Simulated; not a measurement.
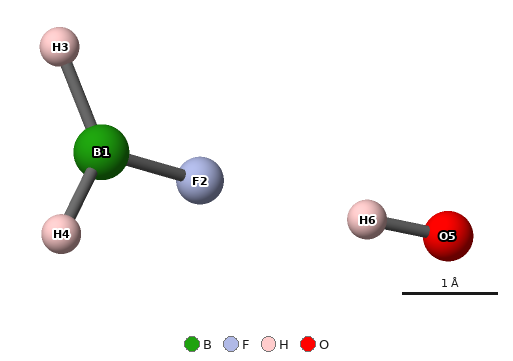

Fig. 1: The structure as given in the input (ball-and-stick view, seen at a tilt; atoms are numbered from 1 in the order of the input).

## Run report: BH3OF, molecular dynamics (part 1 of 3)

BH3OF, multiplicity 2, computed with UKS PBE0/6-31G*.

It belongs to a series of runs on one base structure; here: dynamics from the highest image of the converged band. Figures and captions count atoms from 1; the log counts them from 0 in places.

The input:
```yaml
crystal:
  periodic: [false, false, false]
  atoms:
    - { symbol: B, position_ang: [-0.036524, -0.040212, -0.165031] }
    - { symbol: F, position_ang: [-0.048852, -0.248554, 1.146878] }
    - { symbol: H, position_ang: [1.010627, 0.244562, -0.667916] }
    - { symbol: H, position_ang: [-1.072468, -0.153106, -0.751613] }
    - { symbol: O, position_ang: [-0.20581, -0.30145, 4.166235] }
    - { symbol: H, position_ang: [-0.161373, -0.30234, 3.188546] }
magnetization:
  spin_polarized: true
  initial_magnetization: 1
basis:
  gaussian: { orbitals: "6-31G*" }
hamiltonian:
  xc: pbe0
md:
  timestep: 0.5
  n_steps: 200
  ensemble: nve
  temperature: 300.0
  initial_velocities: maxwell_boltzmann
  seed: 5764
```

Run on 1 thread of Intel Xeon (Granite Rapids), 32 GiB of memory available, shared host.

Command:
```bash
dft run input.yaml --threads 1 --pin off --max-ram 2048MiB --backend cpu --events-out ev --progress --plain --runs-dir out
```

What the program printed:
```
Engine: dft, x86_64-unknown-linux-gnu
Functional definition: PBE0
  parameter a = 0.25
  parameter kappa = 0.804
  parameter beta = 0.06672455060314922
  exchange = (1 - a)*pbe_x(kappa = kappa, mu = beta*pi^2/3) + a*exact_x
  correlation = pbe_c(beta = beta)
531 factors; integrals over basis functions are off by at most 4.6e-4 eV
mean field evaluation 1: about -5463.9671 eV, gradient 4.6e1 eV
mean field evaluation 2: about -5144.9468 eV, gradient 1.3e2 eV
mean field evaluation 4: about -5419.6692 eV, gradient 6.6e1 eV
mean field evaluation 8: about -5481.1323 eV, gradient 3.9e0 eV
mean field evaluation 16: about -5481.2107 eV, gradient 3.0e-4 eV
mean field evaluation 32: about -5481.2107 eV, gradient 7.7e-7 eV
mean field -5481.21065698 eV, -201.4307763460 hartree, gradient 2.8e-10 eV, S^2 0.752112; 2 other end points of the search recorded, 0 dependent functions left out
the calculation of the forces begins
reference -5481.21067317 eV, -201.4307769411 hartree; 13, 12 occupied and 38, 39 virtual orbitals, 531 factors
md step     0: t =     0.00 fs  T =   300.0 K  F+E_penalty+E_count = -5481.21065698 eV  E_kin = 0.155112 eV  conserved = -5481.05554498 eV  (180 SCF iters)
these checks for a lower state are left out or cut short: starts, cluster_reference, orbital_swaps, neighbouring_geometries, increment
531 factors; integrals over basis functions are off by at most 4.6e-4 eV
mean field evaluation 64: about -5481.2092 eV, gradient 2.2e-1 eV
mean field -5481.20943305 eV, -201.4307313674 hartree, gradient 1.1e-6 eV, S^2 0.752111; 0 other end points of the search recorded, 0 dependent functions left out
the calculation of the forces begins
reference -5481.20944923 eV, -201.4307319620 hartree; 13, 12 occupied and 38, 39 virtual orbitals, 531 factors
md step     1: t =     0.50 fs  T =   297.6 K  F+E_penalty+E_count = -5481.20943305 eV  E_kin = 0.153897 eV  conserved = -5481.05553627 eV  (127 SCF iters)
[... from here on the SCF iterations and repeated set-up lines of each step are left out, up to the last step ...]
md step     2: t =     1.00 fs  T =   290.2 K  F+E_penalty+E_count = -5481.20555664 eV  E_kin = 0.150044 eV  conserved = -5481.05551247 eV  (121 SCF iters)
md step     3: t =     1.50 fs  T =   278.4 K  F+E_penalty+E_count = -5481.19940136 eV  E_kin = 0.143924 eV  conserved = -5481.05547767 eV  (123 SCF iters)
md step     4: t =     2.00 fs  T =   263.2 K  F+E_penalty+E_count = -5481.19151571 eV  E_kin = 0.136078 eV  conserved = -5481.05543755 eV  (138 SCF iters)
md step     5: t =     2.50 fs  T =   245.9 K  F+E_penalty+E_count = -5481.18253437 eV  E_kin = 0.127136 eV  conserved = -5481.05539787 eV  (140 SCF iters)
md step     6: t =     3.00 fs  T =   227.7 K  F+E_penalty+E_count = -5481.17308798 eV  E_kin = 0.117725 eV  conserved = -5481.05536308 eV  (143 SCF iters)
md step     7: t =     3.50 fs  T =   209.7 K  F+E_penalty+E_count = -5481.16373293 eV  E_kin = 0.108398 eV  conserved = -5481.05533538 eV  (131 SCF iters)
md step     8: t =     4.00 fs  T =   192.6 K  F+E_penalty+E_count = -5481.15491514 eV  E_kin = 0.099600 eV  conserved = -5481.05531475 eV  (128 SCF iters)
md step     9: t =     4.50 fs  T =   177.3 K  F+E_penalty+E_count = -5481.14696946 eV  E_kin = 0.091670 eV  conserved = -5481.05529943 eV  (129 SCF iters)
md step    10: t =     5.00 fs  T =   164.1 K  F+E_penalty+E_count = -5481.14014559 eV  E_kin = 0.084859 eV  conserved = -5481.05528704 eV  (128 SCF iters)
md step    11: t =     5.50 fs  T =   153.5 K  F+E_penalty+E_count = -5481.13464474 eV  E_kin = 0.079369 eV  conserved = -5481.05527558 eV  (132 SCF iters)
md step    12: t =     6.00 fs  T =   145.8 K  F+E_penalty+E_count = -5481.13065110 eV  E_kin = 0.075387 eV  conserved = -5481.05526414 eV  (135 SCF iters)
md step    13: t =     6.50 fs  T =   141.4 K  F+E_penalty+E_count = -5481.12834642 eV  E_kin = 0.073093 eV  conserved = -5481.05525322 eV  (130 SCF iters)
md step    14: t =     7.00 fs  T =   140.5 K  F+E_penalty+E_count = -5481.12790257 eV  E_kin = 0.072658 eV  conserved = -5481.05524461 eV  (129 SCF iters)
md step    15: t =     7.50 fs  T =   143.5 K  F+E_penalty+E_count = -5481.12945343 eV  E_kin = 0.074212 eV  conserved = -5481.05524099 eV  (130 SCF iters)
md step    16: t =     8.00 fs  T =   150.5 K  F+E_penalty+E_count = -5481.13305278 eV  E_kin = 0.077808 eV  conserved = -5481.05524528 eV  (128 SCF iters)
md step    17: t =     8.50 fs  T =   161.2 K  F+E_penalty+E_count = -5481.13862845 eV  E_kin = 0.083369 eV  conserved = -5481.05525984 eV  (128 SCF iters)
md step    18: t =     9.00 fs  T =   175.3 K  F+E_penalty+E_count = -5481.14594527 eV  E_kin = 0.090660 eV  conserved = -5481.05528572 eV  (128 SCF iters)
md step    19: t =     9.50 fs  T =   192.0 K  F+E_penalty+E_count = -5481.15458908 eV  E_kin = 0.099267 eV  conserved = -5481.05532207 eV  (126 SCF iters)
md step    20: t =    10.00 fs  T =   210.1 K  F+E_penalty+E_count = -5481.16398102 eV  E_kin = 0.108615 eV  conserved = -5481.05536591 eV  (129 SCF iters)
md step    21: t =    10.50 fs  T =   228.2 K  F+E_penalty+E_count = -5481.17342503 eV  E_kin = 0.118013 eV  conserved = -5481.05541247 eV  (130 SCF iters)
md step    22: t =    11.00 fs  T =   245.1 K  F+E_penalty+E_count = -5481.18218338 eV  E_kin = 0.126727 eV  conserved = -5481.05545602 eV  (130 SCF iters)
md step    23: t =    11.50 fs  T =   259.3 K  F+E_penalty+E_count = -5481.18956704 eV  E_kin = 0.134076 eV  conserved = -5481.05549109 eV  (131 SCF iters)
md step    24: t =    12.00 fs  T =   269.8 K  F+E_penalty+E_count = -5481.19502204 eV  E_kin = 0.139509 eV  conserved = -5481.05551345 eV  (129 SCF iters)
md step    25: t =    12.50 fs  T =   275.9 K  F+E_penalty+E_count = -5481.19819435 eV  E_kin = 0.142673 eV  conserved = -5481.05552140 eV  (129 SCF iters)
md step    26: t =    13.00 fs  T =   277.4 K  F+E_penalty+E_count = -5481.19895859 eV  E_kin = 0.143443 eV  conserved = -5481.05551558 eV  (129 SCF iters)
md step    27: t =    13.50 fs  T =   274.5 K  F+E_penalty+E_count = -5481.19740800 eV  E_kin = 0.141909 eV  conserved = -5481.05549876 eV  (98 SCF iters)
md step    28: t =    14.00 fs  T =   267.6 K  F+E_penalty+E_count = -5481.19381129 eV  E_kin = 0.138336 eV  conserved = -5481.05547490 eV  (129 SCF iters)
md step    29: t =    14.50 fs  T =   257.4 K  F+E_penalty+E_count = -5481.18855094 eV  E_kin = 0.133103 eV  conserved = -5481.05544802 eV  (130 SCF iters)
md step    30: t =    15.00 fs  T =   244.9 K  F+E_penalty+E_count = -5481.18205978 eV  E_kin = 0.126639 eV  conserved = -5481.05542127 eV  (131 SCF iters)
md step    31: t =    15.50 fs  T =   230.9 K  F+E_penalty+E_count = -5481.17477053 eV  E_kin = 0.119374 eV  conserved = -5481.05539647 eV  (132 SCF iters)
md step    32: t =    16.00 fs  T =   216.1 K  F+E_penalty+E_count = -5481.16708563 eV  E_kin = 0.111711 eV  conserved = -5481.05537418 eV  (129 SCF iters)
md step    33: t =    16.50 fs  T =   201.2 K  F+E_penalty+E_count = -5481.15936733 eV  E_kin = 0.104013 eV  conserved = -5481.05535405 eV  (133 SCF iters)
md step    34: t =    17.00 fs  T =   186.8 K  F+E_penalty+E_count = -5481.15194192 eV  E_kin = 0.096606 eV  conserved = -5481.05533544 eV  (129 SCF iters)
md step    35: t =    17.50 fs  T =   173.7 K  F+E_penalty+E_count = -5481.14510967 eV  E_kin = 0.089792 eV  conserved = -5481.05531786 eV  (130 SCF iters)
md step    36: t =    18.00 fs  T =   162.2 K  F+E_penalty+E_count = -5481.13915279 eV  E_kin = 0.083852 eV  conserved = -5481.05530125 eV  (130 SCF iters)
md step    37: t =    18.50 fs  T =   152.9 K  F+E_penalty+E_count = -5481.13433655 eV  E_kin = 0.079050 eV  conserved = -5481.05528617 eV  (124 SCF iters)
md step    38: t =    19.00 fs  T =   146.3 K  F+E_penalty+E_count = -5481.13090112 eV  E_kin = 0.075627 eV  conserved = -5481.05527371 eV  (129 SCF iters)
md step    39: t =    19.50 fs  T =   142.7 K  F+E_penalty+E_count = -5481.12904415 eV  E_kin = 0.073779 eV  conserved = -5481.05526544 eV  (130 SCF iters)
md step    40: t =    20.00 fs  T =   142.4 K  F+E_penalty+E_count = -5481.12889560 eV  E_kin = 0.073632 eV  conserved = -5481.05526322 eV  (127 SCF iters)
md step    41: t =    20.50 fs  T =   145.5 K  F+E_penalty+E_count = -5481.13048832 eV  E_kin = 0.075220 eV  conserved = -5481.05526880 eV  (144 SCF iters)
md step    42: t =    21.00 fs  T =   151.7 K  F+E_penalty+E_count = -5481.13373015 eV  E_kin = 0.078447 eV  conserved = -5481.05528338 eV  (95 SCF iters)
md step    43: t =    21.50 fs  T =   160.7 K  F+E_penalty+E_count = -5481.13838545 eV  E_kin = 0.083078 eV  conserved = -5481.05530703 eV  (144 SCF iters)
md step    44: t =    22.00 fs  T =   171.6 K  F+E_penalty+E_count = -5481.14407504 eV  E_kin = 0.088737 eV  conserved = -5481.05533821 eV  (145 SCF iters)
md step    45: t =    22.50 fs  T =   183.6 K  F+E_penalty+E_count = -5481.15030118 eV  E_kin = 0.094927 eV  conserved = -5481.05537375 eV  (143 SCF iters)
md step    46: t =    23.00 fs  T =   195.5 K  F+E_penalty+E_count = -5481.15649845 eV  E_kin = 0.101089 eV  conserved = -5481.05540909 eV  (143 SCF iters)
md step    47: t =    23.50 fs  T =   206.3 K  F+E_penalty+E_count = -5481.16210463 eV  E_kin = 0.106665 eV  conserved = -5481.05543950 eV  (145 SCF iters)
md step    48: t =    24.00 fs  T =   215.0 K  F+E_penalty+E_count = -5481.16663624 eV  E_kin = 0.111175 eV  conserved = -5481.05546085 eV  (144 SCF iters)
md step    49: t =    24.50 fs  T =   221.0 K  F+E_penalty+E_count = -5481.16975274 eV  E_kin = 0.114282 eV  conserved = -5481.05547080 eV  (127 SCF iters)
md step    50: t =    25.00 fs  T =   224.0 K  F+E_penalty+E_count = -5481.17129332 eV  E_kin = 0.115824 eV  conserved = -5481.05546927 eV  (129 SCF iters)
md step    51: t =    25.50 fs  T =   224.0 K  F+E_penalty+E_count = -5481.17127866 eV  E_kin = 0.115820 eV  conserved = -5481.05545827 eV  (121 SCF iters)
md step    52: t =    26.00 fs  T =   221.3 K  F+E_penalty+E_count = -5481.16987984 eV  E_kin = 0.114439 eV  conserved = -5481.05544121 eV  (126 SCF iters)
md step    53: t =    26.50 fs  T =   216.5 K  F+E_penalty+E_count = -5481.16736563 eV  E_kin = 0.111944 eV  conserved = -5481.05542182 eV  (124 SCF iters)
md step    54: t =    27.00 fs  T =   210.1 K  F+E_penalty+E_count = -5481.16404396 eV  E_kin = 0.108641 eV  conserved = -5481.05540321 eV  (123 SCF iters)
md step    55: t =    27.50 fs  T =   202.7 K  F+E_penalty+E_count = -5481.16021271 eV  E_kin = 0.104825 eV  conserved = -5481.05538726 eV  (123 SCF iters)
md step    56: t =    28.00 fs  T =   194.9 K  F+E_penalty+E_count = -5481.15612937 eV  E_kin = 0.100755 eV  conserved = -5481.05537447 eV  (125 SCF iters)
md step    57: t =    28.50 fs  T =   186.9 K  F+E_penalty+E_count = -5481.15200207 eV  E_kin = 0.096638 eV  conserved = -5481.05536425 eV  (94 SCF iters)
md step    58: t =    29.00 fs  T =   179.2 K  F+E_penalty+E_count = -5481.14799808 eV  E_kin = 0.092643 eV  conserved = -5481.05535542 eV  (206 SCF iters)
md step    59: t =    29.50 fs  T =   172.0 K  F+E_penalty+E_count = -5481.14426206 eV  E_kin = 0.088915 eV  conserved = -5481.05534669 eV  (204 SCF iters)
md step    60: t =    30.00 fs  T =   165.6 K  F+E_penalty+E_count = -5481.14093619 eV  E_kin = 0.085599 eV  conserved = -5481.05533715 eV  (203 SCF iters)
md step    61: t =    30.50 fs  T =   160.2 K  F+E_penalty+E_count = -5481.13817489 eV  E_kin = 0.082848 eV  conserved = -5481.05532652 eV  (205 SCF iters)
md step    62: t =    31.00 fs  T =   156.3 K  F+E_penalty+E_count = -5481.13614930 eV  E_kin = 0.080834 eV  conserved = -5481.05531533 eV  (203 SCF iters)
md step    63: t =    31.50 fs  T =   154.2 K  F+E_penalty+E_count = -5481.13503828 eV  E_kin = 0.079733 eV  conserved = -5481.05530505 eV  (108 SCF iters)
md step    64: t =    32.00 fs  T =   154.2 K  F+E_penalty+E_count = -5481.13500501 eV  E_kin = 0.079707 eV  conserved = -5481.05529789 eV  (210 SCF iters)
md step    65: t =    32.50 fs  T =   156.4 K  F+E_penalty+E_count = -5481.13616153 eV  E_kin = 0.080865 eV  conserved = -5481.05529648 eV  (210 SCF iters)
md step    66: t =    33.00 fs  T =   161.0 K  F+E_penalty+E_count = -5481.13852752 eV  E_kin = 0.083224 eV  conserved = -5481.05530314 eV  (209 SCF iters)
md step    67: t =    33.50 fs  T =   167.6 K  F+E_penalty+E_count = -5481.14199406 eV  E_kin = 0.086675 eV  conserved = -5481.05531912 eV  (94 SCF iters)
md step    68: t =    34.00 fs  T =   175.9 K  F+E_penalty+E_count = -5481.14630543 eV  E_kin = 0.090962 eV  conserved = -5481.05534378 eV  (226 SCF iters)
md step    69: t =    34.50 fs  T =   185.1 K  F+E_penalty+E_count = -5481.15107002 eV  E_kin = 0.095696 eV  conserved = -5481.05537437 eV  (165 SCF iters)
md step    70: t =    35.00 fs  T =   194.2 K  F+E_penalty+E_count = -5481.15580443 eV  E_kin = 0.100398 eV  conserved = -5481.05540639 eV  (180 SCF iters)
md step    71: t =    35.50 fs  T =   202.2 K  F+E_penalty+E_count = -5481.16000429 eV  E_kin = 0.104570 eV  conserved = -5481.05543467 eV  (116 SCF iters)
md step    72: t =    36.00 fs  T =   208.4 K  F+E_penalty+E_count = -5481.16322540 eV  E_kin = 0.107771 eV  conserved = -5481.05545466 eV  (116 SCF iters)
md step    73: t =    36.50 fs  T =   212.2 K  F+E_penalty+E_count = -5481.16515410 eV  E_kin = 0.109690 eV  conserved = -5481.05546376 eV  (121 SCF iters)
md step    74: t =    37.00 fs  T =   213.1 K  F+E_penalty+E_count = -5481.16564857 eV  E_kin = 0.110187 eV  conserved = -5481.05546174 eV  (109 SCF iters)
md step    75: t =    37.50 fs  T =   211.4 K  F+E_penalty+E_count = -5481.16474274 eV  E_kin = 0.109292 eV  conserved = -5481.05545053 eV  (119 SCF iters)
md step    76: t =    38.00 fs  T =   207.3 K  F+E_penalty+E_count = -5481.16261702 eV  E_kin = 0.107184 eV  conserved = -5481.05543327 eV  (103 SCF iters)
md step    77: t =    38.50 fs  T =   201.4 K  F+E_penalty+E_count = -5481.15954926 eV  E_kin = 0.104136 eV  conserved = -5481.05541325 eV  (145 SCF iters)
md step    78: t =    39.00 fs  T =   194.3 K  F+E_penalty+E_count = -5481.15586319 eV  E_kin = 0.100470 eV  conserved = -5481.05539304 eV  (142 SCF iters)
md step    79: t =    39.50 fs  T =   186.7 K  F+E_penalty+E_count = -5481.15188707 eV  E_kin = 0.096513 eV  conserved = -5481.05537418 eV  (58 SCF iters)
md step    80: t =    40.00 fs  T =   179.0 K  F+E_penalty+E_count = -5481.14792799 eV  E_kin = 0.092571 eV  conserved = -5481.05535735 eV  (94 SCF iters)
md step    81: t =    40.50 fs  T =   172.0 K  F+E_penalty+E_count = -5481.14425968 eV  E_kin = 0.088917 eV  conserved = -5481.05534282 eV  (95 SCF iters)
md step    82: t =    41.00 fs  T =   165.9 K  F+E_penalty+E_count = -5481.14111786 eV  E_kin = 0.085787 eV  conserved = -5481.05533075 eV  (142 SCF iters)
md step    83: t =    41.50 fs  T =   161.3 K  F+E_penalty+E_count = -5481.13869756 eV  E_kin = 0.083376 eV  conserved = -5481.05532137 eV  (98 SCF iters)
md step    84: t =    42.00 fs  T =   158.3 K  F+E_penalty+E_count = -5481.13714997 eV  E_kin = 0.081835 eV  conserved = -5481.05531493 eV  (91 SCF iters)
md step    85: t =    42.50 fs  T =   157.2 K  F+E_penalty+E_count = -5481.13657954 eV  E_kin = 0.081268 eV  conserved = -5481.05531150 eV  (100 SCF iters)
md step    86: t =    43.00 fs  T =   158.1 K  F+E_penalty+E_count = -5481.13704293 eV  E_kin = 0.081732 eV  conserved = -5481.05531097 eV  (91 SCF iters)
md step    87: t =    43.50 fs  T =   161.0 K  F+E_penalty+E_count = -5481.13855026 eV  E_kin = 0.083237 eV  conserved = -5481.05531318 eV  (97 SCF iters)
md step    88: t =    44.00 fs  T =   165.8 K  F+E_penalty+E_count = -5481.14106662 eV  E_kin = 0.085748 eV  conserved = -5481.05531817 eV  (95 SCF iters)
md step    89: t =    44.50 fs  T =   172.5 K  F+E_penalty+E_count = -5481.14451025 eV  E_kin = 0.089184 eV  conserved = -5481.05532640 eV  (95 SCF iters)
md step    90: t =    45.00 fs  T =   180.7 K  F+E_penalty+E_count = -5481.14874466 eV  E_kin = 0.093406 eV  conserved = -5481.05533867 eV  (96 SCF iters)
md step    91: t =    45.50 fs  T =   189.9 K  F+E_penalty+E_count = -5481.15356598 eV  E_kin = 0.098210 eV  conserved = -5481.05535577 eV  (96 SCF iters)
md step    92: t =    46.00 fs  T =   199.8 K  F+E_penalty+E_count = -5481.15869205 eV  E_kin = 0.103314 eV  conserved = -5481.05537775 eV  (98 SCF iters)
md step    93: t =    46.50 fs  T =   209.6 K  F+E_penalty+E_count = -5481.16376348 eV  E_kin = 0.108360 eV  conserved = -5481.05540331 eV  (139 SCF iters)
md step    94: t =    47.00 fs  T =   218.4 K  F+E_penalty+E_count = -5481.16836592 eV  E_kin = 0.112936 eV  conserved = -5481.05542963 eV  (140 SCF iters)
md step    95: t =    47.50 fs  T =   225.6 K  F+E_penalty+E_count = -5481.17207616 eV  E_kin = 0.116624 eV  conserved = -5481.05545262 eV  (99 SCF iters)
md step    96: t =    48.00 fs  T =   230.3 K  F+E_penalty+E_count = -5481.17452517 eV  E_kin = 0.119057 eV  conserved = -5481.05546835 eV  (99 SCF iters)
md step    97: t =    48.50 fs  T =   232.1 K  F+E_penalty+E_count = -5481.17546077 eV  E_kin = 0.119987 eV  conserved = -5481.05547394 eV  (131 SCF iters)
md step    98: t =    49.00 fs  T =   230.8 K  F+E_penalty+E_count = -5481.17479190 eV  E_kin = 0.119323 eV  conserved = -5481.05546866 eV  (93 SCF iters)
md step    99: t =    49.50 fs  T =   226.6 K  F+E_penalty+E_count = -5481.17260019 eV  E_kin = 0.117146 eV  conserved = -5481.05545401 eV  (94 SCF iters)
md step   100: t =    50.00 fs  T =   219.9 K  F+E_penalty+E_count = -5481.16911649 eV  E_kin = 0.113683 eV  conserved = -5481.05543315 eV  (92 SCF iters)
md step   101: t =    50.50 fs  T =   211.3 K  F+E_penalty+E_count = -5481.16467187 eV  E_kin = 0.109262 eV  conserved = -5481.05540975 eV  (92 SCF iters)
md step   102: t =    51.00 fs  T =   201.6 K  F+E_penalty+E_count = -5481.15963982 eV  E_kin = 0.104253 eV  conserved = -5481.05538695 eV  (108 SCF iters)
md step   103: t =    51.50 fs  T =   191.5 K  F+E_penalty+E_count = -5481.15438608 eV  E_kin = 0.099019 eV  conserved = -5481.05536676 eV  (107 SCF iters)
md step   104: t =    52.00 fs  T =   181.6 K  F+E_penalty+E_count = -5481.14923623 eV  E_kin = 0.093886 eV  conserved = -5481.05534986 eV  (103 SCF iters)
md step   105: t =    52.50 fs  T =   172.4 K  F+E_penalty+E_count = -5481.14446275 eV  E_kin = 0.089127 eV  conserved = -5481.05533613 eV  (92 SCF iters)
md step   106: t =    53.00 fs  T =   164.3 K  F+E_penalty+E_count = -5481.14028618 eV  E_kin = 0.084961 eV  conserved = -5481.05532504 eV  (96 SCF iters)
md step   107: t =    53.50 fs  T =   157.8 K  F+E_penalty+E_count = -5481.13688328 eV  E_kin = 0.081567 eV  conserved = -5481.05531605 eV  (90 SCF iters)
```

Run time: the PBE0/6-31G* dynamics run behind this (6 atoms in its input) took 11 min of wall time on one thread of Intel Xeon 6975P-C (Granite Rapids). The machine was shared, and the program was a development build.
